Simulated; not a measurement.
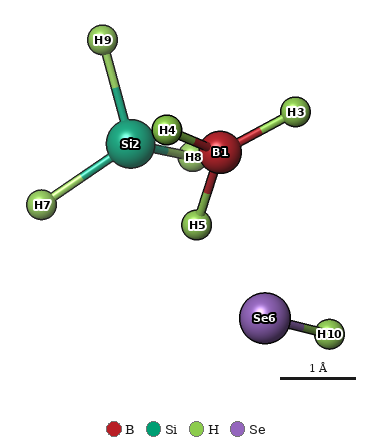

Figure 1. The input geometry (ball-and-stick view, seen at a tilt; atoms are numbered from 1 in the order of the input). Bond lengths as drawn: B–H 1.17 to 1.24 Å, H–Se 1.45 Å and H–Si 1.46 Å.

# Geometry relaxation of BSiH$_{7}$Se (part 1 of 2)

The run: geometry relaxation of BSiH$_{7}$Se. Method and program: UKS BHLYP/def2-SVP.

The input holds or restrains some coordinates. It belongs to a series of runs on one base structure; here: pulled along the bonds that form and break, towards end A. Figures and captions count atoms from 1; the log counts them from 0 in places.

Input file:
```yaml
crystal:
  periodic: [false, false, false]
  atoms:
    - { symbol: B, position_ang: [-0.1256, -1.0266, -0.085] }
    - { symbol: Si, position_ang: [0.4908, 1.0127, -0.8958] }
    - { symbol: H, position_ang: [-1.198, -1.2499, -0.4926] }
    - { symbol: H, position_ang: [0.7756, -1.7507, -0.2595] }
    - { symbol: H, position_ang: [0.072, -0.0189, 0.6128] }
    - { symbol: Se, position_ang: [-0.3599, -1.0231, 2.2864] }
    - { symbol: H, position_ang: [1.6785, 1.6588, -0.3399] }
    - { symbol: H, position_ang: [-0.6225, 1.9611, -0.9078] }
    - { symbol: H, position_ang: [0.7746, 0.5538, -2.2512] }
    - { symbol: H, position_ang: [-1.4856, -0.1173, 2.3324] }
magnetization:
  spin_polarized: true
basis:
  gaussian: { orbitals: def2-SVP }
hamiltonian:
  xc: { name: BHLYP }
relax:
  f_tol: 0.15
  max_steps: 25
  restrain:
    - { distance: [0, 5], at: 3.34, k: 30.0 }
    - { distance: [4, 1], at: 2.72, k: 30.0 }
    - { distance: [0, 1], at: 1.95, k: 30.0 }
    - { distance: [4, 5], at: 1.51, k: 30.0 }
output:
  orbitals: {}
```

Hardware: 4 threads of Arm Neoverse N1, 16 GiB of memory available, shared host.

Run as:
```bash
dft run input.yaml --threads 4 --pin off --max-ram 5120MiB --backend cpu --events-out ev --progress --plain --runs-dir out
```

Output:
```
The last accepted step is kept in [file] (removed where the run ends without a failure and the disk answers)
Engine: dft, aarch64-unknown-linux-gnu
Functional definition: BHLYP
  parameter a = 0.5
  exchange = (1 - a)*b88_x + a*exact_x
  correlation = lyp_c
1048 factors; integrals over basis functions are off by at most 4.9e-4 eV
mean field evaluation 1: about -74002.8148 eV, gradient 1.2e1 eV
mean field evaluation 2: about -74003.3480 eV, gradient 8.3e0 eV
mean field evaluation 4: about -74003.8280 eV, gradient 7.1e-1 eV
mean field evaluation 8: about -74003.8551 eV, gradient 1.2e-2 eV
mean field -74003.85511064 eV, -2719.5915137014 hartree, gradient 3.9e-5 eV, S^2 0.000000; 0 other end points of the search recorded, 0 dependent functions left out
the calculation of the forces begins
reference -74003.85528377 eV, -2719.5915200637 hartree; 30, 30 occupied and 69, 69 virtual orbitals, 1048 factors
relax step   1: F+E_penalty+E_count = -74003.85511064 eV  Δ(F+E_penalty+E_count) = +0.000e0 eV  max|allowed force component| = 1.325e0 eV/Å  E_restraint = 29.66554898 eV  max|allowed force component, restraints' pulls added| = 3.270e1 eV/Å  Δτ_max = 0.0000 Å  (29 SCF iters, accepted)
  distance B 0 - Se 5 = 2.3829 Å
  distance H 4 - Si 1 = 1.8750 Å
  distance B 0 - Si 1 = 2.2795 Å
  distance H 4 - Se 5 = 1.9990 Å
these checks for a lower state are left out or cut short: starts, cluster_reference, orbital_swaps, neighbouring_geometries, increment
1048 factors; integrals over basis functions are off by at most 5.0e-4 eV
mean field evaluation 16: about -74002.9141 eV, gradient 7.7e0 eV
mean field -74003.47346336 eV, -2719.5774884225 hartree, gradient 1.4e-5 eV, S^2 0.000000; 0 other end points of the search recorded, 0 dependent functions left out
[... from here on the field's lines of each further geometry are left out, up to the last ...]
relax step   2: F+E_penalty+E_count = -74003.47346336 eV  Δ(F+E_penalty+E_count) = +3.816e-1 eV  max|allowed force component| = 1.815e0 eV/Å  E_restraint = 15.65977151 eV  max|allowed force component, restraints' pulls added| = 2.402e1 eV/Å  Δτ_max = 0.1950 Å  (34 SCF iters, accepted)
relax step   3: F+E_penalty+E_count = -74003.37820035 eV  Δ(F+E_penalty+E_count) = +9.526e-2 eV  max|allowed force component| = 2.657e0 eV/Å  E_restraint = 6.26398079 eV  max|allowed force component, restraints' pulls added| = 1.560e1 eV/Å  Δτ_max = 0.1950 Å  (38 SCF iters, accepted)
relax step   4: F+E_penalty+E_count = -74003.50491206 eV  Δ(F+E_penalty+E_count) = -1.267e-1 eV  max|allowed force component| = 2.144e0 eV/Å  E_restraint = 1.31091357 eV  max|allowed force component, restraints' pulls added| = 6.697e0 eV/Å  Δτ_max = 0.1948 Å  (32 SCF iters, accepted)
relax step   5: F+E_penalty+E_count = -74003.80133610 eV  Δ(F+E_penalty+E_count) = -2.964e-1 eV  max|allowed force component| = 1.497e0 eV/Å  E_restraint = 0.05024385 eV  max|allowed force component, restraints' pulls added| = 1.497e0 eV/Å  Δτ_max = 0.1943 Å  (31 SCF iters, accepted)
relax step   6: F+E_penalty+E_count = -74003.69322242 eV  Δ(F+E_penalty+E_count) = +1.081e-1 eV  max|allowed force component| = 3.373e0 eV/Å  E_restraint = 0.05031253 eV  max|allowed force component, restraints' pulls added| = 3.555e0 eV/Å  Δτ_max = 0.1944 Å  (32 SCF iters, rejected (line search))
relax step   7: F+E_penalty+E_count = -74004.01017573 eV  Δ(F+E_penalty+E_count) = -2.088e-1 eV  max|allowed force component| = 1.024e0 eV/Å  E_restraint = 0.00962490 eV  max|allowed force component, restraints' pulls added| = 7.077e-1 eV/Å  Δτ_max = 0.0947 Å  (31 SCF iters, accepted)
relax step   8: F+E_penalty+E_count = -74004.07989647 eV  Δ(F+E_penalty+E_count) = -6.972e-2 eV  max|allowed force component| = 8.291e-1 eV/Å  E_restraint = 0.00919240 eV  max|allowed force component, restraints' pulls added| = 4.062e-1 eV/Å  Δτ_max = 0.0829 Å  (32 SCF iters, accepted)
relax step   9: F+E_penalty+E_count = -74004.11802813 eV  Δ(F+E_penalty+E_count) = -3.813e-2 eV  max|allowed force component| = 7.176e-1 eV/Å  E_restraint = 0.01082634 eV  max|allowed force component, restraints' pulls added| = 3.569e-1 eV/Å  Δτ_max = 0.1500 Å  (30 SCF iters, accepted)
relax step  10: F+E_penalty+E_count = -74004.13742435 eV  Δ(F+E_penalty+E_count) = -1.940e-2 eV  max|allowed force component| = 9.221e-1 eV/Å  E_restraint = 0.01459699 eV  max|allowed force component, restraints' pulls added| = 9.475e-1 eV/Å  Δτ_max = 0.1948 Å  (31 SCF iters, accepted)
relax step  11: F+E_penalty+E_count = -74004.17881993 eV  Δ(F+E_penalty+E_count) = -4.140e-2 eV  max|allowed force component| = 7.263e-1 eV/Å  E_restraint = 0.01252577 eV  max|allowed force component, restraints' pulls added| = 2.675e-1 eV/Å  Δτ_max = 0.1821 Å  (31 SCF iters, accepted)
relax step  12: F+E_penalty+E_count = -74004.20182350 eV  Δ(F+E_penalty+E_count) = -2.300e-2 eV  max|allowed force component| = 8.045e-1 eV/Å  E_restraint = 0.01861361 eV  max|allowed force component, restraints' pulls added| = 7.678e-1 eV/Å  Δτ_max = 0.1981 Å  (30 SCF iters, accepted)
relax step  13: F+E_penalty+E_count = -74004.23478889 eV  Δ(F+E_penalty+E_count) = -3.297e-2 eV  max|allowed force component| = 6.851e-1 eV/Å  E_restraint = 0.01325383 eV  max|allowed force component, restraints' pulls added| = 3.154e-1 eV/Å  Δτ_max = 0.1457 Å  (31 SCF iters, accepted)
relax step  14: F+E_penalty+E_count = -74004.24824321 eV  Δ(F+E_penalty+E_count) = -1.345e-2 eV  max|allowed force component| = 5.975e-1 eV/Å  E_restraint = 0.01434212 eV  max|allowed force component, restraints' pulls added| = 2.192e-1 eV/Å  Δτ_max = 0.1721 Å  (30 SCF iters, accepted)
the calculation of the forces begins
reference -74004.25353464 eV, -2719.6061555134 hartree; 30, 30 occupied and 69, 69 virtual orbitals, 1048 factors
relax step  15: F+E_penalty+E_count = -74004.25335163 eV  Δ(F+E_penalty+E_count) = -5.108e-3 eV  max|allowed force component| = 6.605e-1 eV/Å  E_restraint = 0.01556573 eV  max|allowed force component, restraints' pulls added| = 4.330e-2 eV/Å  Δτ_max = 0.0619 Å  (31 SCF iters, accepted)
  distance B 0 - Se 5 = 3.3323 Å
  distance H 4 - Si 1 = 2.7280 Å
  distance B 0 - Si 1 = 1.9730 Å
  distance H 4 - Se 5 = 1.4904 Å
1048 factors; integrals over basis functions are off by at most 7.0e-4 eV
mean field evaluation 128: about -74004.2534 eV, gradient 3.0e-4 eV
```

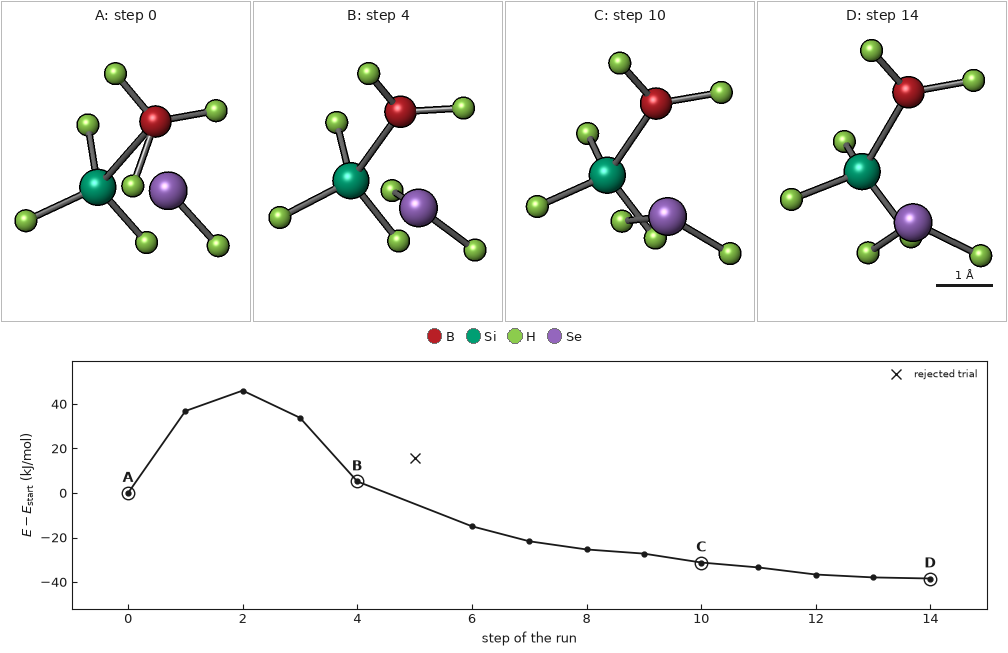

Figure 2. Frames of the restrained relaxation (ball-and-stick view, seen at a tilt) above the curves, on which the letters mark them (the first geometry is step 0 here and step 1 in the log).

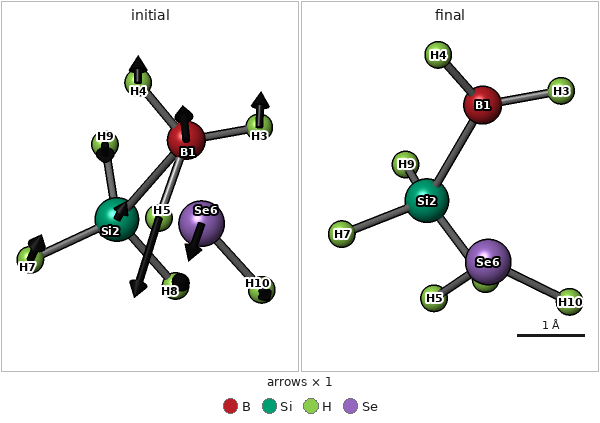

Figure 3. Before (left) and after (right) the restrained relaxation, at one scale (ball-and-stick view, seen at a tilt). The black arrows give the displacements, at true length. The largest move after the best rigid fit is that of H5, 1.40 Å. By element the largest moves are H 1.40 Å, B 0.73 Å, Se 0.63 Å, Si 0.33 Å. Among the contacts that change: B1–H5 1.242 → 3.236 Å, H5–Se6 1.999 → 1.490 Å, B1–Si2 2.279 → 1.973 Å, B1–H3 1.169 → 1.199 Å. New bonds form: H5–Se6 (2.00 → 1.49 Å). Bonds break: B1–H5 (1.24 → 3.24 Å). Among the angles that change: Si2–B1–H3 107.2° → 121.4°, B1–Si2–H9 95.8° → 108.4°, H3–B1–H4 122.5° → 117.4°. Over 14 geometry steps the energy falls by 38.4 kJ/mol. The largest force component goes from 1.3 to 0.66 eV/Å. The line search rejected the trial step at point 5 (counted from 0) and went back. (Atoms are counted from 1 in the order of the input.)

```
mean field -74004.25335163 eV, -2719.6061487878 hartree, gradient 1.5e-5 eV, S^2 0.000000; 1 other end points of the search recorded, 0 dependent functions left out
the calculation of the forces begins
reference -74004.25353464 eV, -2719.6061555134 hartree; 30, 30 occupied and 69, 69 virtual orbitals, 1048 factors
Total energy: -74004.25353464 eV, -2719.6061555134 hartree
Atom 0 at    -0.057170    -1.173181    -0.839137 Å, force    -0.148256    -0.597607     0.295984 eV/Å
Atom 1 at     0.424969     0.737587    -0.936067 Å, force     0.182638     0.660545    -0.316499 eV/Å
Atom 2 at    -1.183280    -1.543126    -1.017154 Å, force    -0.004617     0.012364    -0.004006 eV/Å
Atom 3 at     0.785118    -2.014973    -0.700451 Å, force    -0.007548     0.002078    -0.018750 eV/Å
Atom 4 at     0.295487     0.682908     1.788295 Å, force    -0.254252    -0.493644     0.485405 eV/Å
Atom 5 at    -0.305823    -0.525601     2.420160 Å, force     0.250102     0.442066    -0.460883 eV/Å
Atom 6 at     1.650557     1.086058    -0.168026 Å, force    -0.015155    -0.012794     0.006356 eV/Å
Atom 7 at    -0.655874     1.649031    -0.475906 Å, force     0.000486    -0.005441     0.010672 eV/Å
Atom 8 at     0.701546     1.082805    -2.360892 Å, force    -0.004088    -0.004235     0.001681 eV/Å
Atom 9 at    -1.655629     0.018391     2.288980 Å, force     0.000690    -0.003333     0.000039 eV/Å
Dipole moment:    -0.140389     0.033349     0.171118 e Å
```

Trajectory as extended XYZ (Å, eV, eV/Å), 15 frames, from step=1 to step=15:
```
10
Properties=species:S:1:pos:R:3:forces:R:3 step=1 energy=-74003.85511
B    -0.1256   -1.0266   -0.0850   -0.3076  -0.0967   1.3250
Si    0.4908    1.0127   -0.8958   -0.3275  -0.8571   0.3504
H    -1.1980   -1.2499   -0.4926   -0.5543   0.1709  -0.4313
H     0.7756   -1.7507   -0.2595    0.6616  -0.1814  -0.1378
H     0.0720   -0.0189    0.6128    0.3918   1.2394   0.0245
Se   -0.3599   -1.0231    2.2864    0.4969  -0.3886  -1.1349
H     1.6785    1.6588   -0.3399    0.2317  -0.0323   0.2898
H    -0.6225    1.9611   -0.9078   -0.2869   0.0948   0.1134
H     0.7746    0.5538   -2.2512    0.0501  -0.1735  -0.3531
H    -1.4856   -0.1173    2.3324   -0.3558   0.2244  -0.0459
10
Properties=species:S:1:pos:R:3:forces:R:3 step=2 energy=-74003.47346
B    -0.0957   -0.9711   -0.2400    0.1175   0.5870   1.0502
Si    0.5011    1.0290   -0.9632   -0.5439  -0.9434   1.8147
H    -1.2038   -1.2495   -0.4985   -0.5163  -0.0244  -0.4030
H     0.7813   -1.7533   -0.2627    0.4657  -0.2478  -0.2160
H     0.0294   -0.1226    0.7723    0.1638   0.3280   0.8126
Se   -0.3531   -0.9891    2.3697    0.7192   0.0667  -1.6539
H     1.6789    1.6578   -0.3393    0.0978  -0.0818   0.0574
H    -0.6248    1.9621   -0.9080   -0.2339   0.1855  -0.0703
H     0.7769    0.5503   -2.2633    0.3300  -0.2069  -1.5227
H    -1.4904   -0.1137    2.3328   -0.5998   0.3371   0.1310
10
Properties=species:S:1:pos:R:3:forces:R:3 step=3 energy=-74003.37820
B    -0.0623   -0.9085   -0.3987    0.0857   0.1163   0.9073
Si    0.5055    1.0318   -1.0167   -0.6038  -0.6179   2.6569
H    -1.2068   -1.2505   -0.5022    0.0821   0.0711  -0.3728
H     0.7835   -1.7547   -0.2659   -0.0085   0.1377  -0.3712
H    -0.0080   -0.2153    0.9397    0.0552  -0.4611   1.6916
Se   -0.3483   -0.9612    2.4467    0.7600   0.6426  -2.0972
H     1.6779    1.6558   -0.3413   -0.0653  -0.1844  -0.1764
H    -0.6260    1.9639   -0.9105   -0.1252   0.1852  -0.2325
H     0.7823    0.5486   -2.2873    0.5362  -0.1771  -2.3364
H    -1.4979   -0.1100    2.3359   -0.7163   0.2874   0.3307
```

Cost: the BHLYP/def2-SVP relaxation behind this (10 atoms in its input) took 55 s of wall time on 4 threads of Arm Neoverse N1. The machine was shared with other jobs. The program was a development build.
